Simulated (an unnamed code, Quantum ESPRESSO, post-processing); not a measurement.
# 1T-CaCl2, 1 layer in an electric field, part 4 of 5

Aim: how 1T-CaCl2, 1 layer screens a field along its normal, and what the field does to its bands.

Quantum ESPRESSO 7.5; plane-wave DFT, PBE, SG15 norm-conserving pseudopotentials; geometry and cross-check by the unnamed code with PAW datasets.

So far. Step 6 (SCF with pw.x: field 0.1 V/Å): The dipole goes from 0.0000 to 0.0291 e Å, 0.2913 e Å per V/Å. Step 7 (Electrostatic potential): The slope in the vacuum is 0.100 eV/Å for an applied 0.10 V/Å, as it should be.

## (8) Ground state: field 0.2 V/Å

Input file f2.in:

```
&control
  prefix = 'f2'
  outdir = './out'
  pseudo_dir = './pseudo'
  calculation = 'scf'
  tprnfor = .true.
  tefield = .true.
  dipfield = .true.
/
&system
  ibrav = 0
  nat = 3
  ntyp = 2
  ecutwfc = 60
  ecutrho = 240
  occupations = 'smearing'
  smearing = 'fd'
  degauss = 0.004
  edir = 3
  emaxpos = 0.97
  eopreg = 0.04
  eamp = 0.00388938
/
&electrons
  conv_thr = 1e-09
  mixing_beta = 0.4
  electron_maxstep = 120
  mixing_mode = 'plain'
  startingpot = 'file'
/
ATOMIC_SPECIES
  Cl  35.4500  Cl_ONCV_PBE-1.2.upf
  Ca  40.0780  Ca_ONCV_PBE-1.2.upf
CELL_PARAMETERS angstrom
  4.12747139601433 0.00000000000000 -0.00000000000000
  -2.06373569800717 3.57449508234204 0.00000000000000
  -0.00000000000000 0.00000000000000 20.24731416150000
ATOMIC_POSITIONS crystal
  Cl  0.666666666667 0.333333333333 0.430760730442
  Ca  0.000000000000 0.000000000000 0.500000025663
  Cl  0.333333333333 0.666666666667 0.569239243894
K_POINTS automatic
  12 12 1 0 0 0
```

Run with:

```sh
> cp -r out/f0.save out/f2.save
> OMP_NUM_THREADS=1 mpirun -n 4 pw.x -nk 4 -in f2.in > f2.out
```

What it wrote:

```text
[banner, memory and clock lines left out]
Program PWSCF v.7.5 starts
[...]
number of electrons       =        24.00
     number of Kohn-Sham states=           16
     kinetic-energy cutoff     =      60.0000  Ry
     charge density cutoff     =     240.0000  Ry
[...]
number of k points=    74  Fermi-Dirac smearing, width (Ry)=  0.0040
[...]
Dense  grid:   126663 G-vectors     FFT dimensions: (  40,  40, 192)
     The initial density is read from file :
[...]
Starting wfcs are random
[...]
estimated scf accuracy    <       0.00322834 Ry
[...]
estimated scf accuracy    <       0.00044221 Ry
[...]
estimated scf accuracy    <       0.00001169 Ry
[...]
estimated scf accuracy    <       0.00000231 Ry
[...]
estimated scf accuracy    <       0.00000007 Ry
[...]
estimated scf accuracy    <          5.5E-09 Ry
[...]
estimated scf accuracy    <          6.0E-09 Ry
[...]
Computed dipole along edir(3) :
        Dipole                0.1100 Ry au,          0.2797 Debye
        Dipole field          0.0007 Ry au,
        E field amplitude [Ha a.u.]:  3.8894E-03
        Potential amp.        0.2353 Ry
        Total length         36.7314 bohr
[...]
the Fermi energy is    -2.7122 ev
!    total energy              =    -134.65752768 Ry
     estimated scf accuracy    <          8.1E-11 Ry
     smearing contrib. (-TS)   =       0.00000000 Ry
     internal energy E=F+TS    =    -134.65752768 Ry
[...]
one-electron contribution =    -600.34388141 Ry
     hartree contribution      =     300.41305595 Ry
     xc contribution           =     -21.97942167 Ry
     ewald contribution        =     187.25349989 Ry
     electric field correction =      -0.00078044 Ry
     convergence has been achieved in   8 iterations
[...]
Total force =     0.006152     Total SCF correction =     0.000029
[...]
```

Read from the output:

| Item | Value |
| --- | --- |
| free energy | -1832.1090 eV |
| Fermi energy | -2.712 eV |
| dipole along the normal | 0.05823 e·Å |
| valence top, on the run's zero | -5.433 eV |
| conduction bottom, on the run's zero | 0.3851 eV |
| gap by band count | 5.818 eV |

The dipole goes from 0.0000 to 0.0582 e Å, 0.2912 e Å per V/Å.

## (9) Potential by pp.x

Input file f2.pot.in:

```
&inputpp
  prefix = 'f2'
  outdir = './out'
  filplot = 'f2.pot.dat'
  plot_num = 11
/
```

Run with:

```sh
> OMP_NUM_THREADS=1 mpirun -n 4 pp.x -in f2.pot.in > f2.pot.out
```

Numbers from this step:

| Property | Result |
| --- | --- |
| slope of the potential above | 0.2000 eV/Å |
| upper vacuum line continued to the top atoms, over the valence top | 8.092 eV |
| slope of the potential below | 0.2000 eV/Å |
| lower vacuum line continued to the bottom atoms, over the valence top | 8.245 eV |

The slope in the vacuum is 0.200 eV/Å for an applied 0.20 V/Å, as it should be.

## (10) Band structure: field 0.2 V/Å

Input file f2.bands.in:

```
&control
  prefix = 'f2.bands'
  outdir = './out'
  pseudo_dir = './pseudo'
  calculation = 'bands'
  tefield = .true.
  dipfield = .true.
/
&system
  ibrav = 0
  nat = 3
  ntyp = 2
  ecutwfc = 60
  ecutrho = 240
  occupations = 'smearing'
  smearing = 'fd'
  degauss = 0.004
  edir = 3
  emaxpos = 0.97
  eopreg = 0.04
  eamp = 0.00388938
  nbnd = 18
/
&electrons
  conv_thr = 1e-07
  mixing_beta = 0.4
  electron_maxstep = 120
  mixing_mode = 'local-TF'
/
ATOMIC_SPECIES
  Cl  35.4500  Cl_ONCV_PBE-1.2.upf
  Ca  40.0780  Ca_ONCV_PBE-1.2.upf
CELL_PARAMETERS angstrom
  4.12747139601433 0.00000000000000 -0.00000000000000
  -2.06373569800717 3.57449508234204 0.00000000000000
  -0.00000000000000 0.00000000000000 20.24731416150000
ATOMIC_POSITIONS crystal
  Cl  0.666666666667 0.333333333333 0.430760730442
  Ca  0.000000000000 0.000000000000 0.500000025663
  Cl  0.333333333333 0.666666666667 0.569239243894
K_POINTS crystal_b
4
  0.0000000000 0.0000000000 0.0000000000 14
  0.5000000000 0.0000000000 0.0000000000 14
  0.3333333333 0.3333333333 0.0000000000 14
  0.0000000000 0.0000000000 0.0000000000 1
```

Run with:

```sh
> cp -r out/f2.save out/f2.bands.save
> cp out/f2.xml out/f2.bands.xml
> OMP_NUM_THREADS=1 mpirun -n 4 pw.x -nk 4 -in f2.bands.in > f2.bands.out
```

What it wrote:

```text
[banner, memory and clock lines left out]
Program PWSCF v.7.5 starts
[citation notice left out]

[...]
bravais-lattice index     =            0
     lattice parameter (alat)  =       7.7998  a.u.
     unit-cell volume          =    2015.8713 (a.u.)^3
     number of atoms/cell      =            3
     number of atomic types    =            2
     number of electrons       =        24.00
     number of Kohn-Sham states=           18
     kinetic-energy cutoff     =      60.0000  Ry
     charge density cutoff     =     240.0000  Ry
     Exchange-correlation= PBE
                           (   1   4   3   4   0   0   0)

[...]
PseudoPot. # 1 for Cl read from file:
     ./pseudo/Cl_ONCV_PBE-1.2.upf
     Pseudo is Norm-conserving, Zval =  7.0
     Generated using ONCVPSP code by D. R. Hamann
     Using radial grid of  602 points,  4 beta functions with:
                l(1) =   0
                l(2) =   0
                l(3) =   1
                l(4) =   1

     PseudoPot. # 2 for Ca read from file:
     ./pseudo/Ca_ONCV_PBE-1.2.upf
     Pseudo is Norm-conserving, Zval = 10.0
     Generated using ONCVPSP code by D. R. Hamann
     Using radial grid of  602 points,  6 beta functions with:
                l(1) =   0
                l(2) =   0
                l(3) =   1
                l(4) =   1
                l(5) =   2
                l(6) =   2

     atomic species   valence    mass     pseudopotential
     Cl                7.00    35.45000     Cl( 1.00)
     Ca               10.00    40.07800     Ca( 1.00)

     No symmetry found

[...]
number of k points=    43  Fermi-Dirac smearing, width (Ry)=  0.0040
[...]
Dense  grid:   126663 G-vectors     FFT dimensions: (  40,  40, 192)

     The potential is recalculated from file :
     ./out/f2.bands.save/charge-density

     Adding external electric field

     Computed dipole along edir(3) :
        Dipole                0.1100 Ry au,          0.2797 Debye
        Dipole field          0.0007 Ry au,

        E field amplitude [Ha a.u.]:  3.8894E-03
        Potential amp.        0.2353 Ry
        Total length         36.7314 bohr

     Starting wfcs are random

     Band Structure Calculation
     Davidson diagonalization with overlap
     c_bands:  1 eigenvalues not converged

     ethr =  4.17E-10,  avg # of iterations = 68.9

     End of band structure calculation

          k = 0.0000 0.0000 0.0000 ( 15935 PWs)   bands (ev):

   -43.5706 -24.6356 -24.5406 -24.5406 -18.0929 -17.6351  -6.9390  -6.3568
    -6.3568  -5.5638  -5.5638  -5.5453   0.6184   1.0151   1.0151   1.5641
     1.8564   2.1570

          k = 0.0357 0.0206 0.0000 ( 15891 PWs)   bands (ev):

   -43.5705 -24.6351 -24.5422 -24.5408 -18.0888 -17.6360  -6.9345  -6.3701
    -6.3554  -5.5839  -5.5694  -5.5360   0.6475   1.0044   1.0283   1.5669
     1.8511   2.1393

[...]
```

Numbers from this step:

| Property | Result |
| --- | --- |
| valence top, on the run's zero | -5.431 eV |
| gap by band count | 5.816 eV |

Band numbers count within the set of bands kept for display. Electronic bands along the path, in eV, zero at the highest filled level of the SCF mesh; v1 is the highest filled band, c1 the lowest empty one:

```csv
point,v4,v3,v2,v1,c1,c2,c3,c4
Γ,-0.92,-0.13,-0.13,-0.11,6.05,6.45,6.45,7.00
M,-0.76,-0.60,-0.47,-0.35,5.82,7.20,7.50,8.09
K,-1.28,-0.63,-0.49,-0.38,6.66,6.89,6.90,8.03
Γ,-0.92,-0.13,-0.13,-0.11,6.05,6.45,6.45,7.00
```

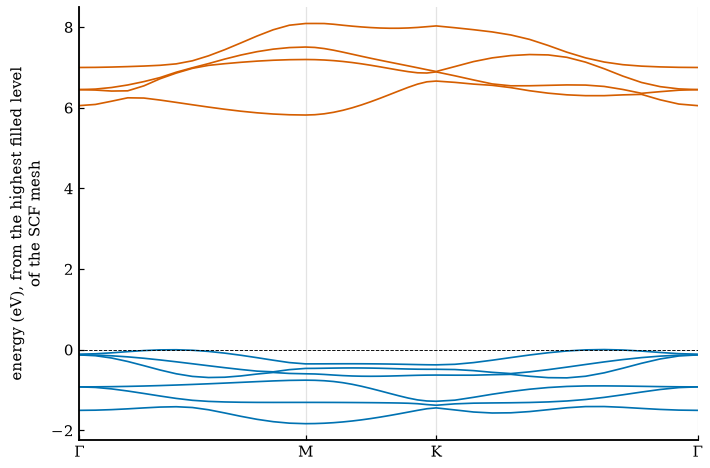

Electronic bands along the path; lines of filled and empty bands in two colours.

Upper empty bands that drop with the field can be states of the vacuum, held by the sawtooth; they depend on the cell's width.

Along this path the valence top lies between K and Γ and the conduction bottom at M.

## (11) Ground state: field -0.2 V/Å

f3.in, as its differences from the input of step 8:

```diff
@@ -1,3 +1,3 @@
 &control
-  prefix = 'f2'
+  prefix = 'f3'
   outdir = './out'
@@ -21,3 +21,3 @@
   eopreg = 0.04
-  eamp = 0.00388938
+  eamp = -0.00388938
 /
```

Run with:

```sh
> cp -r out/f0.save out/f3.save
> OMP_NUM_THREADS=1 mpirun -n 4 pw.x -nk 4 -in f3.in > f3.out
```

What it wrote:

```text
[banner, memory and clock lines left out]
Program PWSCF v.7.5 starts
[...]
number of electrons       =        24.00
     number of Kohn-Sham states=           16
     kinetic-energy cutoff     =      60.0000  Ry
     charge density cutoff     =     240.0000  Ry
[...]
number of k points=    74  Fermi-Dirac smearing, width (Ry)=  0.0040
[...]
Dense  grid:   126663 G-vectors     FFT dimensions: (  40,  40, 192)
     The initial density is read from file :
[...]
Starting wfcs are random
[...]
estimated scf accuracy    <       0.00322748 Ry
[...]
estimated scf accuracy    <       0.00044125 Ry
[...]
estimated scf accuracy    <       0.00001169 Ry
[...]
estimated scf accuracy    <       0.00000224 Ry
[...]
estimated scf accuracy    <       0.00000006 Ry
[...]
estimated scf accuracy    <          4.6E-09 Ry
[...]
estimated scf accuracy    <          6.1E-09 Ry
[...]
Computed dipole along edir(3) :
        Dipole               -0.1100 Ry au,         -0.2797 Debye
        Dipole field         -0.0007 Ry au,
        E field amplitude [Ha a.u.]: -3.8894E-03
        Potential amp.       -0.2353 Ry
        Total length         36.7314 bohr
[...]
the Fermi energy is    -2.7802 ev
!    total energy              =    -134.65752767 Ry
     estimated scf accuracy    <          1.5E-10 Ry
     smearing contrib. (-TS)   =       0.00000000 Ry
     internal energy E=F+TS    =    -134.65752767 Ry
[...]
one-electron contribution =    -600.34387974 Ry
     hartree contribution      =     300.41305440 Ry
     xc contribution           =     -21.97942167 Ry
     ewald contribution        =     187.25349989 Ry
     electric field correction =      -0.00078054 Ry
     convergence has been achieved in   8 iterations
[...]
Total force =     0.006153     Total SCF correction =     0.000049
[...]
```

This step gave:

```
Fermi energy                         : -2.780 eV
dipole along the normal              : -0.05823 e·Å
valence top, on the run's zero       : -5.500 eV
conduction bottom, on the run's zero : 0.3184 eV
gap by band count                    : 5.818 eV
```

The dipole goes from 0.0000 to -0.0582 e Å, 0.2912 e Å per V/Å.

## (12) Electrostatic potential

Input file f3.pot.in:

```
&inputpp
  prefix = 'f3'
  outdir = './out'
  filplot = 'f3.pot.dat'
  plot_num = 11
/
```

Run with:

```sh
> OMP_NUM_THREADS=1 mpirun -n 4 pp.x -in f3.pot.in > f3.pot.out
```

This step gave:

- slope of the potential above: -0.2000 eV/Å
- upper vacuum line continued to the top atoms, over the valence top: 8.245 eV
- slope of the potential below: -0.2000 eV/Å
- lower vacuum line continued to the bottom atoms, over the valence top: 8.091 eV

The slope in the vacuum is -0.200 eV/Å for an applied -0.20 V/Å, as it should be.

Each curve counts from the valence top of its own run.

The potential energy (potential at 0 V/Å) oscillates, so the rows of the table below give means over windows of 2.5 Å about each position, cut where the curve ends. Its maxima inside the range that stand out by 2 % of the span (Å: eV): 9.4: -0.232, 10.9: -0.232. Its minima: 8.8: -8.84, 10.1: -2.91, 11.5: -8.84.

The runs together. Table of potential energy by z; means over each step:

```csv
z (Å),potential at 0 V/Å (eV),potential at 0.1 V/Å (eV),potential at 0.2 V/Å (eV),potential at -0.2 V/Å (eV)
0.0,8.17,7.43,6.69,9.64
2.5,8.17,7.59,7.00,9.34
5.0,8.17,7.84,7.50,8.83
7.5,4.87,4.77,4.66,5.08
10.0,-2.19,-2.19,-2.20,-2.19
12.5,3.36,3.45,3.53,3.17
15.0,8.17,8.48,8.78,7.55
17.5,8.17,8.73,9.29,7.05
20.0,8.17,8.74,9.30,7.04
```

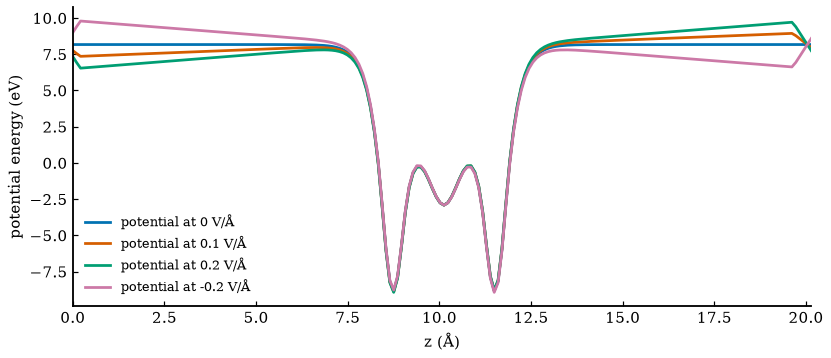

Potential energy, plotted against z.

## (13) Bands along a path: field -0.2 V/Å

f3.bands.in, as its differences from the input of step 10:

```diff
@@ -1,3 +1,3 @@
 &control
-  prefix = 'f2.bands'
+  prefix = 'f3.bands'
   outdir = './out'
@@ -20,3 +20,3 @@
   eopreg = 0.04
-  eamp = 0.00388938
+  eamp = -0.00388938
   nbnd = 18
```

Run with:

```sh
> cp -r out/f3.save out/f3.bands.save
> cp out/f3.xml out/f3.bands.xml
> OMP_NUM_THREADS=1 mpirun -n 4 pw.x -nk 4 -in f3.bands.in > f3.bands.out
```

What it wrote:

```text
[banner, memory and clock lines left out]
Program PWSCF v.7.5 starts
[citation notice left out]

[...]
bravais-lattice index     =            0
     lattice parameter (alat)  =       7.7998  a.u.
     unit-cell volume          =    2015.8713 (a.u.)^3
     number of atoms/cell      =            3
     number of atomic types    =            2
     number of electrons       =        24.00
     number of Kohn-Sham states=           18
     kinetic-energy cutoff     =      60.0000  Ry
     charge density cutoff     =     240.0000  Ry
     Exchange-correlation= PBE
                           (   1   4   3   4   0   0   0)

[...]
PseudoPot. # 1 for Cl read from file:
     ./pseudo/Cl_ONCV_PBE-1.2.upf
     Pseudo is Norm-conserving, Zval =  7.0
     Generated using ONCVPSP code by D. R. Hamann
     Using radial grid of  602 points,  4 beta functions with:
                l(1) =   0
                l(2) =   0
                l(3) =   1
                l(4) =   1

     PseudoPot. # 2 for Ca read from file:
     ./pseudo/Ca_ONCV_PBE-1.2.upf
     Pseudo is Norm-conserving, Zval = 10.0
     Generated using ONCVPSP code by D. R. Hamann
     Using radial grid of  602 points,  6 beta functions with:
                l(1) =   0
                l(2) =   0
                l(3) =   1
                l(4) =   1
                l(5) =   2
                l(6) =   2

     atomic species   valence    mass     pseudopotential
     Cl                7.00    35.45000     Cl( 1.00)
     Ca               10.00    40.07800     Ca( 1.00)

     No symmetry found

[...]
number of k points=    43  Fermi-Dirac smearing, width (Ry)=  0.0040
[...]
Dense  grid:   126663 G-vectors     FFT dimensions: (  40,  40, 192)

     The potential is recalculated from file :
     ./out/f3.bands.save/charge-density

     Adding external electric field

     Computed dipole along edir(3) :
        Dipole               -0.1100 Ry au,         -0.2797 Debye
        Dipole field         -0.0007 Ry au,

        E field amplitude [Ha a.u.]: -3.8894E-03
        Potential amp.       -0.2353 Ry
        Total length         36.7314 bohr

     Starting wfcs are random

     Band Structure Calculation
     Davidson diagonalization with overlap

     ethr =  4.17E-10,  avg # of iterations = 70.4

     End of band structure calculation

          k = 0.0000 0.0000 0.0000 ( 15935 PWs)   bands (ev):

   -43.6373 -24.7023 -24.6073 -24.6073 -18.1596 -17.7018  -7.0057  -6.4235
    -6.4235  -5.6305  -5.6305  -5.6120   0.5518   0.9484   0.9484   1.5030
     1.7984   2.1542

          k = 0.0357 0.0206 0.0000 ( 15891 PWs)   bands (ev):

   -43.6373 -24.7018 -24.6089 -24.6075 -18.1555 -17.7028  -7.0012  -6.4368
    -6.4221  -5.6506  -5.6361  -5.6027   0.5810   0.9377   0.9616   1.5054
     1.7910   2.1323

[...]
```

This step gave:

| Quantity | Value |
| --- | --- |
| valence top, on the run's zero | -5.498 eV |
| gap by band count | 5.816 eV |

Band numbers count within the set of bands kept for display. Electronic bands along the path, in eV, zero at the highest filled level of the SCF mesh; v1 is the highest filled band, c1 the lowest empty one:

```csv
point,v4,v3,v2,v1,c1,c2,c3
Γ,-0.92,-0.13,-0.13,-0.11,6.05,6.45,6.45
M,-0.76,-0.60,-0.47,-0.35,5.82,7.20,7.50
K,-1.28,-0.63,-0.49,-0.38,6.66,6.89,6.90
Γ,-0.92,-0.13,-0.13,-0.11,6.05,6.45,6.45
```

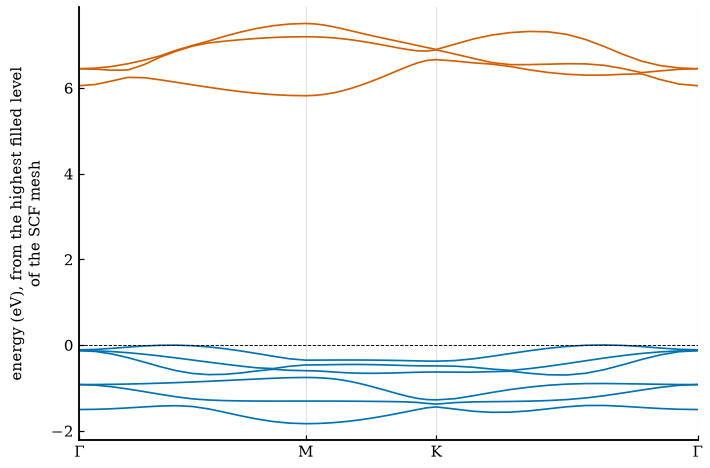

Electronic bands along the path; lines of filled and empty bands in two colours.

Upper empty bands that drop with the field can be states of the vacuum, held by the sawtooth; they depend on the cell's width.

Along this path the valence top lies between K and Γ and the conduction bottom at M.

## (14) Valence density

The density shows how far the electrons spill into the vacuum.

Input file f0.rho.in:

```
&inputpp
  prefix = 'f0'
  outdir = './out'
  filplot = 'f0.rho.dat'
  plot_num = 0
/
```

Run with:

```sh
> OMP_NUM_THREADS=1 mpirun -n 4 pp.x -in f0.rho.in > f0.rho.out
```

What it wrote:

```text
[banner, memory and clock lines left out]
Program POST-PROC v.7.5 starts

          URL

     ./out/f0.save/

     IMPORTANT: XC functional enforced from input :
     Exchange-correlation= PBE
                           (   1   4   3   4   0   0   0)
     Any further DFT definition will be discarded
     Please, verify this is what you really want

     Adding external electric field

     Computed dipole along edir(3) :
        Dipole                0.0000 Ry au,          0.0000 Debye
        Dipole field          0.0000 Ry au,

        Potential amp.       -0.0000 Ry
        Total length         36.7314 bohr

     Calling punch_plot, plot_num =   0
     Writing data to file  f0.rho.dat
     Message from routine chdens:
     namelist plot not found or invalid, exiting
```

Numbers from this step:

| Item | Value |
| --- | --- |
| electrons by integration | 24.00 e |

The valence density, planar mean oscillates, so the rows of the table below give means over windows of 1 Å about each position, cut where the curve ends. Its maxima inside the range that stand out by 2 % of the span (Å: e/Å³): 8.9: 0.350, 10.1: 0.562, 11.4: 0.350. Its minima: 9.4: 0.310, 10.9: 0.310.

Mean over planes. Table of valence density, planar mean by z; means over each step:

```csv
z (Å),"valence density, planar mean (e/Å³)"
5,1.3e-5
6,3.5e-4
7,0.00988
8,0.169
9,0.334
10,0.501
11,0.349
12,0.240
13,0.0227
14,7.9e-4
15,2.9e-5
```

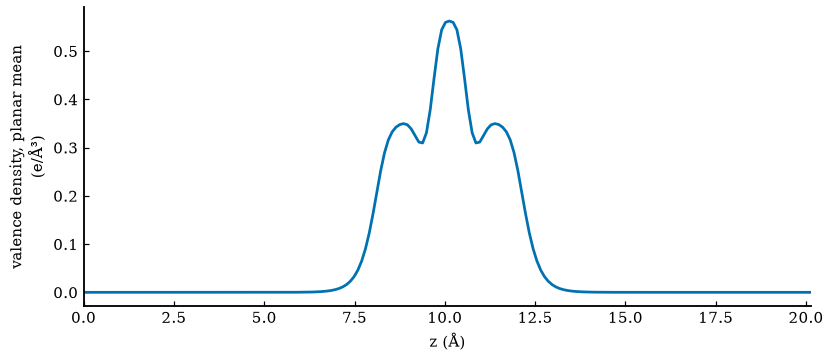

Valence density, planar mean, plotted against z.

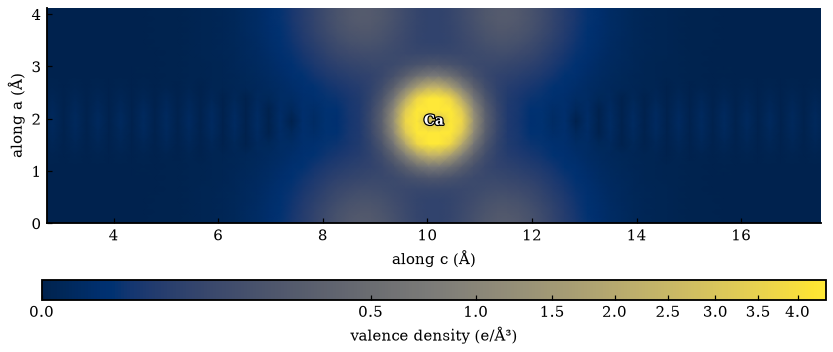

Valence density in the ca plane at fractional y = 0.000, with atoms of Ca within 0.2 Å of it. It is the smooth field of the valence electrons, not physical close to the nuclei. The map starts off the cell's origin, so that atoms lie inside it. The colour scale is stretched toward low values. The far vacuum is left out of the map.

The density integrates to 24.000 electrons, as the 24 of the input ask.

## (15) Valence density

Input file f2.rho.in:

```
&inputpp
  prefix = 'f2'
  outdir = './out'
  filplot = 'f2.rho.dat'
  plot_num = 0
/
```

Run with:

```sh
> OMP_NUM_THREADS=1 mpirun -n 4 pp.x -in f2.rho.in > f2.rho.out
```

## (16) Charge moved by a field of 0.2 V/Å

Numbers from this step:

| Property | Result |
| --- | --- |
| largest charge moved across a plane | 8.48e-4 e/Å² |
| dipole step | -0.7141 eV |

The planar mean by z:

```csv
z (Å),planar mean (e/Å³)
2,0
4,1.3e-7
6,2.4e-5
8,6.3e-4
10,-3.6e-5
12,-4.7e-4
14,-3.9e-5
16,-1.8e-7
18,0
```

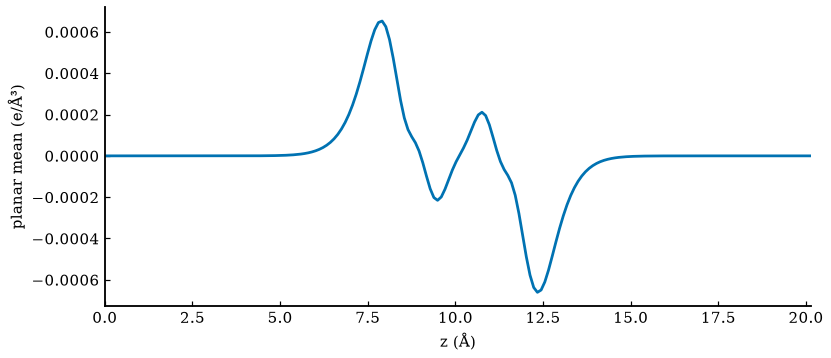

Planar mean, plotted against z.

Table of running integral, electrons below z by z:

```csv
z (Å),"running integral, electrons below z (e/Å²)"
4,5.5e-8
5,8.2e-7
6,1.1e-5
7,1.1e-4
8,6.1e-4
9,8.5e-4
10,7.1e-4
11,8.4e-4
12,6.8e-4
13,1.4e-4
14,1.3e-5
15,9.2e-7
16,5.5e-8
```

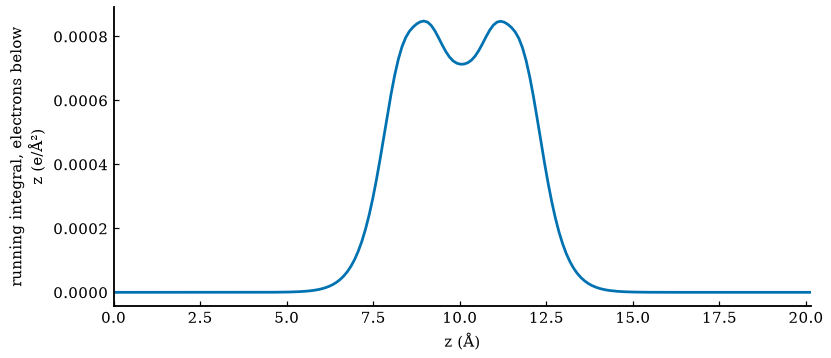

Running integral, electrons below z, plotted against z.

[end of part 4 of 5]

[Logs are printed without paths, hosts, clocks, repeated set-up lines and the standing remarks that a program may print on its own settings, such as how far it seeks lower states.]

[Hosts, paths, dates, database ids (printed as entryN), source tags and the programs' standing remarks are cut or masked in the printed files.]

[Maps of the electrostatic potential energy from the unnamed code leave out the sawtooth potential of an applied field or a dipole correction, so their vacuum need not be flat; planar profiles and work functions include it.]
